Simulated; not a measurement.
# Single-point calculation, with input and output: CuAgS2 (part 1 of 2)

- system: CuAgS2 (R-3m, 8 atoms in the cell)
- method: DFT LDA+U+J, scalar-relativistic, plane waves, PAW, U = 6 eV, J = 0.5 eV on Cu atom 2 d; U = 6 eV, J = 0.5 eV on Cu atom 6 d, spin-polarised

The structure was built on a prototype by a generator; it need not be a known phase. It belongs to a series of runs on one base structure; here: antiferromagnetic start, free. Figures and captions count atoms from 1; the log counts them from 0 in places.

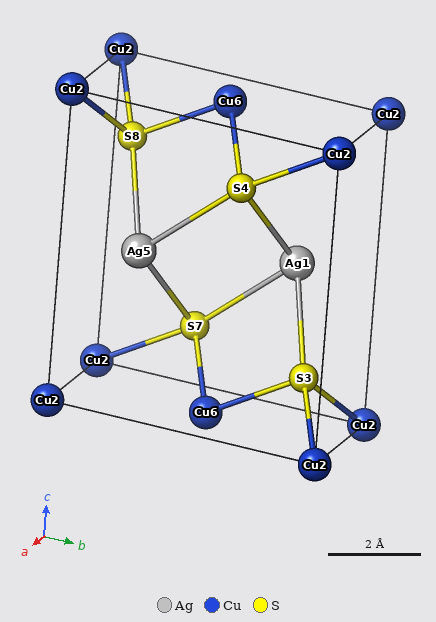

Fig. 1: The input geometry (ball-and-stick view of the reduced cell, seen slightly off an axis; atoms are numbered from 1 in the order of the input). An atom can appear more than once, as a periodic image. Near neighbours in the periodic cell (some may lie outside the picture): Ag has 6 S at 2.86 Å; Cu has 6 S at 2.45 Å; S has 3 Ag at 2.86 Å and 3 Cu at 2.45 Å.

### The input
```yaml
crystal:
  lattice:
    - [1.79858834, 1.03841547, 6.52956203]
    - [-1.79858834, 1.03841547, 6.52956203]
    - [0.0, -4.15366186, 13.05912406]
  atoms:
    - { symbol: Ag, position: [0.5, 0.5, 0.25] }
    - { symbol: Cu, position: [0.0, 0.0, 0.0], spin: 2.0 }
    - { symbol: S, position: [0.2667, 0.2667, 0.13335] }
    - { symbol: S, position: [0.7333, 0.7333, 0.36665] }
    - { symbol: Ag, position: [0.5, 0.5, 0.75] }
    - { symbol: Cu, position: [0.0, 0.0, 0.5], spin: -2.0 }
    - { symbol: S, position: [0.2667, 0.2667, 0.63335] }
    - { symbol: S, position: [0.7333, 0.7333, 0.86665] }
basis:
  ecutwfc: 420
  ecutrho_ratio: 4
kpoints:
  mp_grid: { grid: [6, 6, 3] }
hamiltonian:
  xc: lda
  hubbard:
    sites:
      - { site: 1, l: d, u: 6.0, j: 0.5, starting_ns: [{ spin: up, occupation_matrix: s1up }, { spin: down, occupation_matrix: s1down }] }
      - { site: 5, l: d, u: 6.0, j: 0.5, starting_ns: [{ spin: up, occupation_matrix: s5up }, { spin: down, occupation_matrix: s5down }] }
    occupation_matrices:
      s1up:
        matrix:
          - [0.97, 0.0, 0.0, 0.0, 0.0]
          - [0.0, 0.97, 0.0, 0.0, 0.0]
          - [0.0, 0.0, 0.97, 0.0, 0.0]
          - [0.0, 0.0, 0.0, 0.97, 0.0]
          - [0.0, 0.0, 0.0, 0.0, 0.97]
      s1down:
        matrix:
          - [0.97, 0.0, 0.0, 0.0, 0.0]
          - [0.0, 0.362, 0.0, 0.0, 0.456]
          - [0.0, 0.0, 0.36401, 0.45658, 0.0]
          - [0.0, 0.0, 0.45658, 0.62599, 0.0]
          - [0.0, 0.456, 0.0, 0.0, 0.628]
      s5up:
        matrix:
          - [0.97, 0.0, 0.0, 0.0, 0.0]
          - [0.0, 0.362, 0.0, 0.0, 0.456]
          - [0.0, 0.0, 0.36401, 0.45658, 0.0]
          - [0.0, 0.0, 0.45658, 0.62599, 0.0]
          - [0.0, 0.456, 0.0, 0.0, 0.628]
      s5down:
        matrix:
          - [0.97, 0.0, 0.0, 0.0, 0.0]
          - [0.0, 0.97, 0.0, 0.0, 0.0]
          - [0.0, 0.0, 0.97, 0.0, 0.0]
          - [0.0, 0.0, 0.0, 0.97, 0.0]
          - [0.0, 0.0, 0.0, 0.0, 0.97]
    ns_hold: { iters: 8 }
scf:
  occupations: { method: gaussian, width: 0.05 }
  lower_state_search: "off"
  max_iter: 150
output:
  forces: true
  stress: true
  eigenvalues: true
  populations: true
  hubbard: { sites: [{ site: 1, l: d }, { site: 5, l: d }] }
  write_density: true
  write_potential: true
  elf: true
  volumetric_format: npy
magnetization:
  spin_polarized: true
```

Run on 4 threads of Arm Neoverse N1, 16 GiB of memory available, shared host.

Command:
```bash
dft run input.yaml --threads 4 --pin off --max-ram 6144MiB --backend cpu --events-out ev --progress --plain --runs-dir out
```

### The program's output
```
Ag: projections on atomic orbitals take those of the free atom [Ar 3d10] 4s2 4p6 4d10 5s1, of charge +0.00 (hamiltonian.pseudopotentials.projection_atoms); the dataset's partial waves leave at most 1.2e-5 of an orbital's norm unspanned inside its sphere
Cu: projections on atomic orbitals take those of the free atom [Ne] 3s2 3p6 3d10 4s1, of charge +0.00 (hamiltonian.pseudopotentials.projection_atoms); the dataset's partial waves leave at most 2.0e-6 of an orbital's norm unspanned inside its sphere
S: projections on atomic orbitals take those of the free atom [Ne] 3s2 3p4, of charge +0.00 (hamiltonian.pseudopotentials.projection_atoms); the dataset's partial waves leave at most 1.6e-7 of an orbital's norm unspanned inside its sphere
Engine: dft, aarch64-unknown-linux-gnu
Pseudopotentials: kind: paw
Pseudopotential: Ag, paw, valence charge 19, recommended cutoff 420 eV (normal), Ag.paw
Pseudopotential: Cu, paw, valence charge 19, recommended cutoff 420 eV (normal), Cu.paw
Pseudopotential: S, paw, valence charge 6, recommended cutoff 420 eV (normal), S.paw
Functional definition: SPW92
  exchange = slater_x
  correlation = pw_c
Crystal: 8 atoms, lattice volume = 146.342 Å³
Basis set: ecut = 420 eV, 2863 PW (Γ)
Bands: 63, of which v1, the nominal top of the filled ones, is band 50 counted from 1 (49 counted from 0)
Symmetry: 4 space group operations
Space group: C2/m (ITA 12), of the structure as read, at distance tolerance 5.3e-5 Å
Magnetic group: BNS 12.63 (UNI 70), of the structure as read, at distance tolerance 5.3e-5 Å
k-points: 34 of 108
Non-local potential: Ag, projectors of the file, l = 0: 3, l = 1: 2, l = 2: 2, l = 3: 1
Non-local potential: Cu, projectors of the file, l = 0: 3, l = 1: 2, l = 2: 3, l = 3: 1
Non-local potential: S, projectors of the file, l = 0: 2, l = 1: 2, l = 2: 2
PAW form: soft (Blöchl's): semilocal exchange-correlation on the pseudo side does not see the compensation charge
PAW frozen core: Ag, regenerated for the run's functional, and the local potential with it (the file was generated under x = pbe(κ = 0.804, μ = 0.2195149727645171), c = pbe(β = 0.06672455060314922))
PAW frozen core: Cu, regenerated for the run's functional, and the local potential with it (the file was generated under x = pbe(κ = 0.804, μ = 0.2195149727645171), c = pbe(β = 0.06672455060314922))
PAW frozen core: S, regenerated for the run's functional, and the local potential with it (the file was generated under x = pbe(κ = 0.804, μ = 0.2195149727645171), c = pbe(β = 0.06672455060314922))
PAW one-centre angular grid: Ag, 590 points (default); XC on 64 Gauss nodes
PAW one-centre angular grid: Cu, 590 points (default); XC on 64 Gauss nodes
PAW one-centre angular grid: S, 110 points (default); XC on 64 Gauss nodes
Initial density: superposition of atomic densities (chi_scale 0.1, normalization cell)
Starting moments: Σ|m| = 4 μB on 2 of 8 sites
Starting magnetic order: antiferromagnet; a translation exchanges its spin sublattices: spin-degenerate at every k-point
Initial wavefunctions: pseudopotential atomic-orbital guess
Functional: x = slater, c = lda
SCF iter   1: F=—  HF=-31508.912004 eV  |F-HF|=—  |Δ(HF+E_count)|=         —  Δρ=1.23e-1 (↑1.23e-1 ↓1.23e-1)  dr2=7.60e1  dr2_m=3.51e-1  M=0.000 μB ∫|m|=3.926 μB  β_m=0.30  ethr=3.10e-3  ⟨swp⟩=5.6  Hψ=7500  notcnv=0  defer=25
preconditioner: auto → Resta (q_TF=auto, 2.561 Å⁻¹)  ε∞=8.0  [insulator: Δε(μ)=1.215 eV  Ē_g=9.580 eV  σ=0.050 eV  W_gap=1.00  n_scr=40 (ndim 8)  ℏωp=25.3 eV  f_vac=0.000  D(μ)=0.00/eV (n_scr^D=0)  ε∞_Penn≈8.0]
spin=Collinear: Resta preconditioning applied to the charge; magnetization (m = ρ↑ − ρ↓) channel mixes plain (no charge-response kernel on spin).
SCF iter   2: F=—  HF=-31498.248666 eV  |F-HF|=—  |Δ(HF+E_count)|=    1.07e1  Δρ=8.96e-2 (↑8.96e-2 ↓8.96e-2)  dr2=8.66e0  dr2_m=8.27e0  M=0.000 μB ∫|m|=1.507 μB  β_m=0.30  ethr=3.10e-3  ⟨swp⟩=4.0  Hψ=5634  notcnv=0  defer=259
preconditioner: auto → Kerker (q_TF=auto, 2.561 Å⁻¹)  [metal: Δε(μ)=0.021 eV  Ē_g=10.131 eV  σ=0.050 eV  W_gap=0.23  n_scr=40 (ndim 8)  ℏωp=25.3 eV  f_vac=0.000  D(μ)=8.14/eV (n_scr^D=76)]
spin=Collinear: Kerker preconditioning applied to the charge; magnetization (m = ρ↑ − ρ↓) channel mixes plain (no charge-response kernel on spin).
SCF iter   3: F=—  HF=-31497.457830 eV  |F-HF|=—  |Δ(HF+E_count)|=   7.91e-1  Δρ=4.49e-2 (↑4.49e-2 ↓4.49e-2)  dr2=1.16e1  dr2_m=8.11e-2  M=0.000 μB ∫|m|=3.306 μB  β_m=0.30  ethr=3.10e-3  ⟨swp⟩=3.0  Hψ=4474  notcnv=0  defer=242
SCF iter   4: F=—  HF=-31496.481246 eV  |F-HF|=—  |Δ(HF+E_count)|=   9.77e-1  Δρ=6.78e-2 (↑6.78e-2 ↓6.78e-2)  dr2=5.91e0  dr2_m=4.41e0  M=0.000 μB ∫|m|=1.438 μB  β_m=0.30  ethr=3.10e-3  ⟨swp⟩=2.1  Hψ=3694  notcnv=0  defer=255
SCF iter   5: F=—  HF=-31496.295856 eV  |F-HF|=—  |Δ(HF+E_count)|=   1.85e-1  Δρ=1.95e-2 (↑1.95e-2 ↓1.95e-2)  dr2=1.78e0  dr2_m=3.89e-2  M=0.000 μB ∫|m|=2.840 μB  β_m=1.00  ethr=3.10e-3  ⟨swp⟩=2.0  Hψ=3698  notcnv=0  defer=246
SCF iter   6: F=—  HF=-31497.234434 eV  |F-HF|=—  |Δ(HF+E_count)|=   9.39e-1  Δρ=6.64e-2 (↑6.64e-2 ↓6.64e-2)  dr2=1.07e1  dr2_m=3.15e0  M=0.000 μB ∫|m|=1.109 μB  β_m=0.30  ethr=1.78e-3  ⟨swp⟩=2.1  Hψ=3707  notcnv=0  defer=244
SCF iter   7: F=—  HF=-31496.302705 eV  |F-HF|=—  |Δ(HF+E_count)|=   9.32e-1  Δρ=2.06e-2 (↑2.06e-2 ↓2.06e-2)  dr2=1.22e0  dr2_m=2.92e-1  M=0.000 μB ∫|m|=1.833 μB  β_m=0.30  ethr=1.78e-3  ⟨swp⟩=2.0  Hψ=3683  notcnv=0  defer=261
SCF iter   8: F=—  HF=-31496.300452 eV  |F-HF|=—  |Δ(HF+E_count)|=   2.25e-3  Δρ=1.78e-2 (↑1.78e-2 ↓1.78e-2)  dr2=1.16e0  dr2_m=1.56e-1  M=0.000 μB ∫|m|=1.809 μB  β_m=0.30  ethr=1.22e-3  ⟨swp⟩=1.2  Hψ=2503  notcnv=0  defer=243
SCF iter   9: F=—  HF=-31496.219395 eV  |F-HF|=—  |Δ(HF+E_count)|=   8.11e-2  Δρ=1.01e-2 (↑1.01e-2 ↓1.01e-2)  dr2=1.76e-1  dr2_m=8.44e-2  M=0.000 μB ∫|m|=2.385 μB  β_m=1.00  ethr=1.16e-3  ⟨swp⟩=2.0  Hψ=2080  notcnv=0  defer=243
Mixer restart at iter 9: flushing history
SCF iter  10: F=—  HF=-31498.765879 eV  |F-HF|=—  |Δ(HF+E_count)|=         —  Δρ=3.61e-2 (↑3.61e-2 ↓3.61e-2)  dr2=2.64e0  dr2_m=1.12e0  M=0.000 μB ∫|m|=1.295 μB  β_m=0.30  ethr=1.76e-4  ⟨swp⟩=2.1  Hψ=2544  notcnv=0  defer=241
SCF iter  11: F=—  HF=-31500.644045 eV  |F-HF|=—  |Δ(HF+E_count)|=    1.88e0  Δρ=2.49e-2 (↑2.49e-2 ↓2.49e-2)  dr2=9.07e-1  dr2_m=7.06e-1  M=0.000 μB ∫|m|=1.165 μB  β_m=0.30  ethr=1.76e-4  ⟨swp⟩=3.0  Hψ=3979  notcnv=0  defer=241
SCF iter  12: F=—  HF=-31501.653501 eV  |F-HF|=—  |Δ(HF+E_count)|=    1.01e0  Δρ=1.99e-2 (↑1.99e-2 ↓1.99e-2)  dr2=2.86e-1  dr2_m=5.08e-1  M=0.000 μB ∫|m|=1.017 μB  β_m=0.30  ethr=1.76e-4  ⟨swp⟩=2.3  Hψ=3707  notcnv=0  defer=260
SCF iter  13: F=—  HF=-31502.202607 eV  |F-HF|=—  |Δ(HF+E_count)|=   5.49e-1  Δρ=1.53e-2 (↑1.53e-2 ↓1.53e-2)  dr2=2.89e-1  dr2_m=2.13e-1  M=0.000 μB ∫|m|=1.033 μB  β_m=0.30  ethr=1.76e-4  ⟨swp⟩=2.9  Hψ=3438  notcnv=0  defer=258
SCF iter  14: F=—  HF=-31502.636537 eV  |F-HF|=—  |Δ(HF+E_count)|=   4.34e-1  Δρ=2.23e-2 (↑2.23e-2 ↓2.23e-2)  dr2=7.42e-1  dr2_m=5.04e-1  M=0.000 μB ∫|m|=0.624 μB  β_m=0.30  ethr=1.76e-4  ⟨swp⟩=2.2  Hψ=3703  notcnv=0  defer=258
SCF iter  15: F=—  HF=-31504.094395 eV  |F-HF|=—  |Δ(HF+E_count)|=    1.46e0  Δρ=4.10e-2 (↑4.10e-2 ↓4.10e-2)  dr2=6.78e0  dr2_m=5.81e-1  M=0.000 μB ∫|m|=0.310 μB  β_m=0.30  ethr=1.76e-4  ⟨swp⟩=3.0  Hψ=4099  notcnv=0  defer=258
Mixer restart at iter 15: flushing history
spin-set hold released at iteration 15 (site moments' squared step at or under half its running peak, from the soft ceiling on): the magnetisation degrees of freedom join the quasi-Newton model from the next iteration; the mixer history was flushed
SCF iter  16: F=—  HF=-31503.315259 eV  |F-HF|=—  |Δ(HF+E_count)|=   7.79e-1  Δρ=1.50e-2 (↑1.50e-2 ↓1.50e-2)  dr2=8.24e-1  dr2_m=2.19e-1  M=0.000 μB ∫|m|=0.357 μB  β_m=0.36  ethr=1.76e-4  ⟨swp⟩=3.0  Hψ=4634  notcnv=0  defer=264
SCF iter  17: F=—  HF=-31503.252637 eV  |F-HF|=—  |Δ(HF+E_count)|=   6.26e-2  Δρ=1.22e-2 (↑1.22e-2 ↓1.22e-2)  dr2=6.70e-1  dr2_m=1.20e-1  M=0.000 μB ∫|m|=0.248 μB  β_m=0.47  ethr=1.76e-4  ⟨swp⟩=2.0  Hψ=4124  notcnv=0  defer=263
SCF iter  18: F=—  HF=-31503.160245 eV  |F-HF|=—  |Δ(HF+E_count)|=   9.24e-2  Δρ=5.15e-3 (↑5.15e-3 ↓5.15e-3)  dr2=6.75e-2  dr2_m=6.83e-3  M=0.000 μB ∫|m|=0.066 μB  β_m=0.74  ethr=1.76e-4  ⟨swp⟩=2.9  Hψ=3286  notcnv=0  defer=263
SCF iter  19: F=—  HF=-31503.180728 eV  |F-HF|=—  |Δ(HF+E_count)|=   2.05e-2  Δρ=2.53e-3 (↑2.53e-3 ↓2.53e-3)  dr2=3.50e-2  dr2_m=8.14e-5  M=0.000 μB ∫|m|=0.012 μB  β_m=0.69  ethr=6.75e-5  ⟨swp⟩=2.1  Hψ=4372  notcnv=0  defer=260
SCF iter  20: F=—  HF=-31503.178728 eV  |F-HF|=—  |Δ(HF+E_count)|=   2.00e-3  Δρ=1.14e-3 (↑1.14e-3 ↓1.14e-3)  dr2=8.33e-3  dr2_m=7.51e-6  M=0.000 μB ∫|m|=0.003 μB  β_m=0.82  ethr=3.50e-5  ⟨swp⟩=2.6  Hψ=2764  notcnv=0  defer=260
SCF iter  21: F=—  HF=-31503.178421 eV  |F-HF|=—  |Δ(HF+E_count)|=   3.08e-4  Δρ=5.97e-4 (↑5.97e-4 ↓5.97e-4)  dr2=2.14e-3  dr2_m=1.59e-5  M=0.000 μB ∫|m|=0.003 μB  β_m=0.86  ethr=8.33e-6  ⟨swp⟩=1.0  Hψ=1882  notcnv=0  defer=260
SCF iter  22: F=—  HF=-31503.178178 eV  |F-HF|=—  |Δ(HF+E_count)|=   2.43e-4  Δρ=1.66e-4 (↑1.66e-4 ↓1.66e-4)  dr2=1.27e-4  dr2_m=1.01e-5  M=0.000 μB ∫|m|=0.003 μB  β_m=0.92  ethr=2.14e-6  ⟨swp⟩=2.6  Hψ=2837  notcnv=0  defer=260
SCF iter  23: F=—  HF=-31503.178179 eV  |F-HF|=—  |Δ(HF+E_count)|=   6.03e-7  Δρ=2.25e-5 (↑2.25e-5 ↓2.25e-5)  dr2=2.34e-6  dr2_m=1.07e-7  M=0.000 μB ∫|m|=0.000 μB  β_m=0.96  ethr=1.27e-7  ⟨swp⟩=2.0  Hψ=2736  notcnv=0  defer=260
SCF iter  24: F=—  HF=-31503.178164 eV  |F-HF|=—  |Δ(HF+E_count)|=   1.50e-5  Δρ=6.40e-6 (↑6.40e-6 ↓6.40e-6)  dr2=2.39e-7  dr2_m=1.40e-9  M=0.000 μB ∫|m|=0.000 μB  β_m=0.98  ethr=2.34e-9  ⟨swp⟩=2.2  Hψ=2929  notcnv=0  defer=260
iter 25 did not close the SCF: its close was put off for a magnetic moment that had not settled (scf_convergence_deferred on its scf_iter line)
SCF iter  25: F=-31503.178164 eV  HF=-31503.178164 eV  |F-HF|=8.53e-9  |Δ(HF+E_count)|=   5.04e-9  Δρ=1.43e-6 (↑1.43e-6 ↓1.43e-6)  dr2=1.77e-8  dr2_m=1.00e-10  M=0.000 μB ∫|m|=0.000 μB  β_m=0.99  ethr=1.00e-10  ⟨swp⟩=12.3  Hψ=14685  notcnv=0
SCF iter  26: F=-31503.178164 eV  HF=-31503.178164 eV  |F-HF|=2.61e-9  |Δ(HF+E_count)|=   2.09e-9  Δρ=7.61e-7 (↑7.61e-7 ↓7.61e-7)  dr2=2.43e-9  dr2_m=2.48e-11  M=0.000 μB ∫|m|=0.000 μB  ethr=1.77e-11  ⟨swp⟩=4.3  Hψ=10289  notcnv=0
WARN: the starting moments were not kept: the SCF closed with an absolute magnetisation of 5.9e-6 μB, where they sum to 4 μB in size (2 sites). That is at most 0.1 of that sum. Measured as dr2_m measures the in/out step, that magnetisation stands 9.9e-12 eV from none, at or under the dr2_threshold of 1.0e-7 eV: it is no larger than a step whose dr2_m would equal this threshold. The system may hold no moment; this SCF shows only that its start led to no more than that. To try another start: raise the starting moments (crystal.atoms[].spin, magnetization.per_species, magnetization.initial_magnetization, or on a non-collinear deck that types none of these the spinor_matrix: blocks that start its atoms; where the total moment is fixed, keep their sum and leave initial_magnetization as it is; typed ones take the place of any that the run laid by itself, positive ones on a crystal's lanthanoids without a Hubbard term where scf.initial_density.shell_occupations: [] is typed) or, if the notice of its spin-set hold's release reads "site moments contracting" or "site moments show no strong build", lengthen the hold (scf.mixing.spin_hold: { on: { confirm: 4 } }). Each may lead to a state that holds a moment. A second SCF, from the converged charge density, with the starting moments and any scf.initial_density.shell_occupations laid on it anew, would have followed, and was not run: the deck does not ask for one (magnetization.retry_lost_moments is false, the default). To let it run, set magnetization.retry_lost_moments: true and run the deck again, where that key's refused combinations let it; where memory then withholds it, that run's warning says so.
WARN: hamiltonian.hubbard: on 2 of 4 specified blocks the occupation matrix of this SCF's result fails the test of the specified filling. At site 1 ↓ (sites count from 0 in the list of atoms of the cell that this SCF solves) the least filled combination of the orbitals specified full has occupation 0.995, and the fullest combination of the orbitals specified empty has occupation 0.936; the filling counts as kept where the first is at least 0.75 and exceeds the second by more than 0.25. The same holds at site 5 ↑. The state of this SCF's result may not hold the specified filling, though these bounds can also misjudge a state that does. This warning does not say which state is lower in energy, or whether the specified filling is a self-consistent state at all; see hamiltonian.hubbard.sites[].starting_ns, Limitations, and scf.initial_density.shell_occupations in the input reference
SCF 1 converged in 26 iterations: F = -31503.178164 eV  dr2 = 2.43e-9
  greatest PAW one-centre occupation: 1.002 electrons in one spin orbital (limit 2), on the Ag atom at site 4 (counted from 0), in its partial waves of l = 0
```

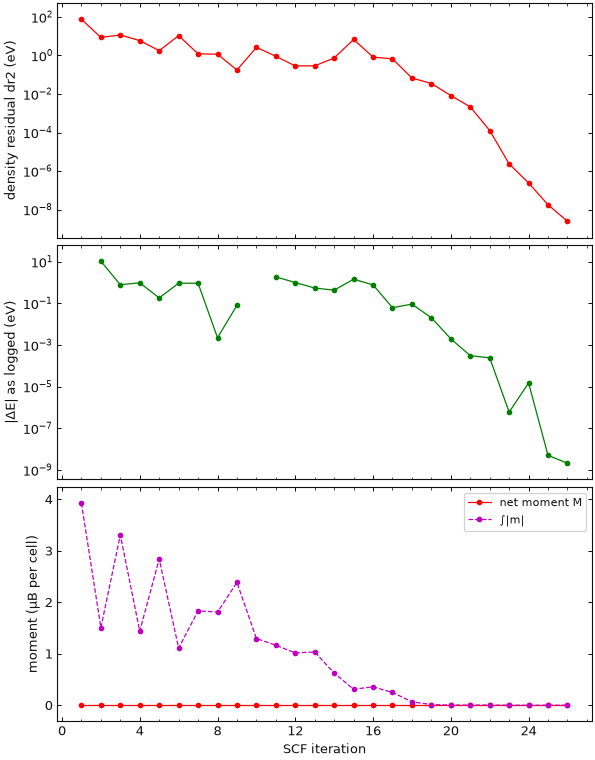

Fig. 2: Convergence of the self-consistent field: density residual dr2, size of the energy change and magnetic moment against the SCF iteration. The residual falls unevenly and jumps up by a factor of two or more 4 times on the way down. The net moment stays at 0.0 μB per cell, and ∫|m| falls to zero.

The run behind this (8 atoms in its input) took 31 s (wall time) on 4 threads of Arm Neoverse N1. The machine was shared, so the time is rough. The program was a development build.
